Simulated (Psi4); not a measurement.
# C2H6AlN (SMILES CC#[N+][AlH3-]): M06-L/6-31G(d) (spherical functions)

Aim: the vertical singlet–triplet gap of C2H6AlN at M06-L/6-31G* (spherical functions), from 2 runs. 

The results are computed with Psi4 1.11.

13 further runs of the same task are left out: 10 that didn't finish, 3 set aside as unsound or not needed.

### 1 Starting point

C2H6AlN: 10 atoms, total charge 0, spin state singlet. As SMILES, `CC#[N+][AlH3-]`. The coordinates come from a PBE0-D4/def2-TZVP relaxation.

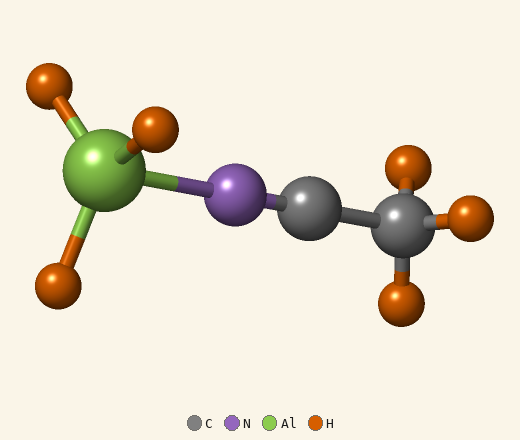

Viewed from a chosen angle; carbon grey, nitrogen purple, aluminium green, hydrogen orange.

### 2 The energy at M06-L/6-31G(d) (spherical functions)

calc.inp

```
memory 2.2 GB

molecule {
  C     -0.999500     1.544300    -1.216600
  C     -0.344500     0.533500    -0.424400
  N      0.175300    -0.267700     0.204000
  Al     1.099600    -1.682300     1.317900
  H     -1.498900     2.258500    -0.560000
  H     -1.738400     1.077100    -1.869700
  H     -0.261100     2.069000    -1.825000
  H      0.538100    -2.991100     0.588600
  H      0.491000    -1.317100     2.752000
  H      2.621300    -1.275300     1.036200
  units angstrom
  symmetry c1
}

set globals {
  basis                6-31G*
  puream               true
  e_convergence        1e-09
  d_convergence        1e-08
  scf_type             pk
  dft_radial_points    99
  dft_spherical_points 590
}

e_tot, wfn = energy('m06-l', return_wfn=True)
oeprop(wfn, 'MAYER_INDICES', 'QUADRUPOLE', 'LOWDIN_CHARGES', title='M06-L')
```

Launch:

```
$ psi4 -i calc.inp -o calc.out -n 1
```

calc.out:

```text
[...]
  Running in c1 symmetry.
[...]
  Nuclear repulsion =  131.584283528494694
[...]
  Multiplicity = 1
[...]
  Nalpha       = 19
  Nbeta        = 19
[...]
    Number of basis functions: 72
[...]
   @RKS iter   1:  -376.70816000737290   -5.62622e-01   9.41033e-03 ADIIS/DIIS
[...]
   @RKS iter  11:  -376.94622769736088   -1.59162e-12   6.93643e-09 DIIS
[...]
    Orbital Energies [Eh]
    ---------------------
    Doubly Occupied:
       1A    -55.695408     2A    -14.253555     3A    -10.173792
       4A    -10.147463     5A     -4.038394     6A     -2.549055
       7A     -2.542011     8A     -2.542008     9A     -0.939728
      10A     -0.793158    11A     -0.540275    12A     -0.475087
      13A     -0.475069    14A     -0.465892    15A     -0.371456
      16A     -0.371452    17A     -0.310533    18A     -0.228145
      19A     -0.228133
[...]
  @RKS Final Energy:  -376.94622769736088
   => Energetics <=
    Nuclear Repulsion Energy =            131.5842835284946943
    One-Electron Energy =                -777.9441503434081824
    Two-Electron Energy =                 308.0171103672785762
    DFT Exchange-Correlation Energy =     -38.6034712497259491
    Empirical Dispersion Energy =           0.0000000000000000
    VV10 Nonlocal Energy =                  0.0000000000000000
    Total Energy =                       -376.9462276973608823
[...]
 Multipole Moments:
 ------------------------------------------------------------------------------------
     Multipole            Electronic (a.u.)      Nuclear  (a.u.)        Total (a.u.)
 ------------------------------------------------------------------------------------
 L = 1.  Multiply by 2.5417464519 to convert [e a0] to [Debye]
 Dipole X            :          0.4718506           -1.9450842           -1.4732336
 Dipole Y            :         -0.7412620            3.0049627            2.2637008
 Dipole Z            :          0.5754912           -2.3539534           -1.7784622
 Magnitude           :                                                    3.2338346
 L = 2.  Multiply by 1.3450342976 to convert [e a0^2] to [Debye ang]
 Quadrupole XX       :       -146.0274471          120.9963490          -25.0310981
 Quadrupole XY       :        154.6358945         -156.7216043           -2.0857098
[...]
```

It took 23 s on 1 thread of Intel Xeon 6975P-C (Granite Rapids), shared host; peak memory 1.5 GiB.

### 3 The triplet: energy and forces at UM06-L/6-31G(d) (spherical functions)

job.json

```json
{
 "schema_name": "qcschema_input",
 "schema_version": 1,
 "molecule": {
  "schema_name": "qcschema_molecule",
  "schema_version": 2,
  "symbols": ["C", "C", "N", "Al", "H", "H", "H", "H", "H", "H"],
  "geometry": [-1.88878126, 2.91830405, -2.2990408, -0.65101065, 1.00816889, -0.80199977, 0.33126899, -0.50587968, 0.38550413, 2.07794285, -3.17908626, 2.49047006, -2.83251049, 4.26794645, -1.05824663, -3.2850999, 2.03542401, -3.53322094, -0.49340749, 3.90984335, -3.44875018, 1.01686163, -5.65235981, 1.1122928, 0.92785553, -2.48895828, 5.20052629, 4.95353909, -2.40996773, 1.95813421],
  "molecular_charge": 0,
  "molecular_multiplicity": 3,
  "fix_symmetry": "c1"
 },
 "driver": "gradient",
 "model": {
  "method": "m06-l",
  "basis": "6-31G*"
 },
 "keywords": {
  "reference": "uks",
  "puream": true,
  "e_convergence": 1e-09,
  "d_convergence": 1e-08,
  "scf_type": "pk",
  "dft_radial_points": 99,
  "dft_spherical_points": 590,
  "maxiter": 100,
  "scf_properties": ["DIPOLE", "MAYER_INDICES", "WIBERG_LOWDIN_INDICES"]
 }
}
```

Launch:

```
$ psi4 --qcschema job.json -n 1 --memory 2200MB
```

stdout, cut to the lines that bear on the results:

```text
[...]
  Running in c1 symmetry.
[...]
  Nuclear repulsion =  131.584283595478723
[...]
  Multiplicity = 3
[...]
  Nalpha       = 20
  Nbeta        = 18
[...]
    Number of basis functions: 72
[...]
   @UKS iter   1:  -376.33310394991634   -1.87566e-01   1.12857e-02 ADIIS/DIIS
[...]
   @UKS iter  26:  -376.72657435376050   -4.72937e-11   9.92285e-09 DIIS
[...]
   @S^2 Observed:                2.009579786E+00
[...]
  @UKS Final Energy:  -376.72657435376050
   => Energetics <=
    Nuclear Repulsion Energy =            131.5842835954787233
    One-Electron Energy =                -778.2357508064035301
    Two-Electron Energy =                 308.5463513202932972
    DFT Exchange-Correlation Energy =     -38.6214584631289952
    Empirical Dispersion Energy =           0.0000000000000000
    VV10 Nonlocal Energy =                  0.0000000000000000
    Total Energy =                       -376.7265743537604976
[...]
 Multipole Moments:
 ------------------------------------------------------------------------------------
     Multipole            Electronic (a.u.)      Nuclear  (a.u.)        Total (a.u.)
 ------------------------------------------------------------------------------------
 L = 1.  Multiply by 2.5417464519 to convert [e a0] to [Debye]
 Dipole X            :          1.5416883           -1.9450842           -0.4033959
 Dipole Y            :         -2.6842541            3.0049627            0.3207086
 Dipole Z            :          1.8162219           -2.3539534           -0.5377315
 Magnitude           :                                                    0.7448069
[...]
  -Total Gradient:
     Atom            X                  Y                   Z
    ------   -----------------  -----------------  -----------------
       1       -0.017725562180     0.024071075640    -0.019960288624
       2        0.110849921042    -0.190170709151     0.142183176936
       3       -0.132195439161     0.206360199389    -0.161089334263
       4        0.015536740899    -0.057239488995     0.017978680250
       5        0.007487162148    -0.007661649805    -0.000156742207
       6        0.016278585525    -0.005329935704     0.015731977236
       7       -0.000964717840    -0.002042038729     0.003726739656
       8        0.001144153999     0.014868928417     0.001752424381
       9        0.004208127629     0.008618410211    -0.003573669698
      10       -0.004538927157     0.008440759762     0.003481576222
[...]
```

Run time: 71 s. Hardware: 1 thread of Intel Xeon 6975P-C (Granite Rapids), shared host; peak memory 1.5 GiB.

### 4 What came out

At M06-L/6-31G* (spherical functions):

| quantity | value |
| --- | --- |
| singlet: total energy | -376.94623 Eh |
| singlet: dipole moment | 8.22 D |
| singlet: HOMO energy | -6.21 eV |
| singlet: LUMO energy | -1.39 eV |
| singlet: HOMO–LUMO gap | 4.82 eV |
| triplet: total energy | -376.72657 Eh |
| triplet: dipole moment | 1.89 D |
| triplet: HOMO energy (highest over α and β) | -1.06 eV |
| triplet: ⟨S²⟩ | 2.010 |
| triplet: largest force on an atom | 15.081 eV/Å |
| vertical energy of the triplet above the singlet | 5.977 eV |

In words: At this shape the triplet lies 5.98 eV (577 kJ/mol) above the singlet.
